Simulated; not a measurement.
## TaInS3 (model cell, started as cubic perovskite with Ta in the octahedra), mode at q = (-0.5, -0.5, -0.5) of 95.2i cm⁻¹, pattern of space group no. 167: energy from the parent against largest atomic shift, fitted and tested on a withheld row

System: TaInS3 (model cell, started as cubic perovskite with Ta in the octahedra), mode at q = (-0.5, -0.5, -0.5) of 95.2i cm⁻¹, pattern of space group no. 167, 2 In, 2 Ta and 6 S in the cell. Cell as run: a = 6.870, b = 6.870, c = 6.870 Å, angles 90.0, 60.0, 60.0°, 10 atoms. From the study “What TaInS3 (model cell, started as cubic perovskite with Ta in the octahedra) distorts into”.

Method: DFT PBE, scalar-relativistic, plane waves, PAW; PAW set soft_1. Settings shared by all rows: cutoff 420 eV, Methfessel-Paxton occupations, smearing width 0.2 eV. Each path keeps the symmetry of its pattern, so a lower phase may lie along a pattern not tried. Spin-orbit coupling is left out, which can matter for the heavy elements here. The starting cell was built on a prototype and not taken from a measurement, so the phase need not exist.

Computed values, one withheld:

| largest atomic shift (Å) | energy from the parent (meV/atom) |
| --- | --- |
| 0 | 0.00 |
| 0.04 | -0.53 |
| 0.08 | -2.11 |
| 0.14 | -6.45 |
| 0.22 | ? |
| 0.32 | -28.98 |
| 0.45 | -44.22 |
| 0.6 | -48.29 |

What energy from the parent should the row at largest atomic shift = 0.22 Å hold? Fit a suitable law to the other rows.

**Law.** Measured from the parent, where it is zero, the energy is expanded in even powers of the amplitude, as for a mode whose two signs are alike. In symbols, E = c2 u² + c4 u⁴ + c6 u⁶, with energy from the parent in meV/atom.

**Fit.** Least squares on 6 rows gives c2 = -354.225, c4 = 744.842 and c6 = -370.699.

| largest atomic shift (Å) | computed | fit | computed − fit |
| --- | --- | --- | --- |
| 0.04 | -0.53 | -0.565 | 0.035 |
| 0.08 | -2.11 | -2.237 | 0.127 |
| 0.14 | -6.45 | -6.659 | 0.209 |
| 0.32 | -28.98 | -28.860 | -0.120 |
| 0.45 | -44.22 | -44.266 | 0.046 |
| 0.6 | -48.29 | -48.285 | -0.005 |

The quadratic term is negative, so the parent is unstable along this mode; the fit's minimum lies at u = 0.556 Å, 49.3 meV/atom down.

**Prediction.** At largest atomic shift = 0.22 Å the law predicts -15.442 meV/atom. The computed value is -15.42 meV/atom, 0.022 above the prediction (0.1 % of it). The row lies between fitted rows, so this is an interpolation. The miss is smaller than the rms residual of the fit, 0.114.

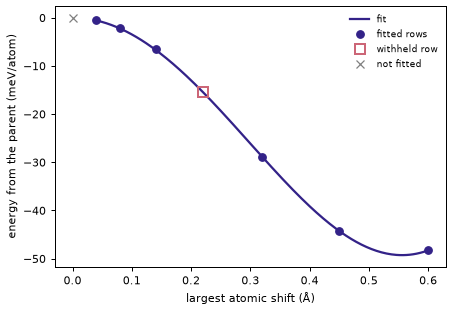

The rows, the fitted law and the withheld row.

Wall times in the study that this comes from, which may hold more runs than are used here (PBE, TaInS3, cutoff 420 eV), all on 4 threads of Arm Neoverse V1, shared host:

| run | atoms | k-mesh | q-mesh | runs | wall time |
| --- | --- | --- | --- | --- | --- |
| SCF | 5 | 4×4×4 | – | 1 | 1.3 s |
| cell relaxation | 5 | 8×8×8 | – | 2 | 6.2 s each |
| DFPT phonons | 5 | 8×8×8 | – | 1 | 48 s |
| DFPT phonons | 5 | 8×8×8 | 2×2×2 | 1 | 3.8 min |
| SCF | 10 | 8×8×8 | – | 29 | 5 to 23 s each |
| cell relaxation | 10 | 8×8×8 | – | 8 | 23 s to 2.2 min each |
| DFPT phonons | 10 | 8×8×8 | – | 4 | 15 to 18 min each |

[Hosts, paths, dates, database ids (printed as entryN), source tags and the programs' standing remarks are cut or masked in the printed files.]
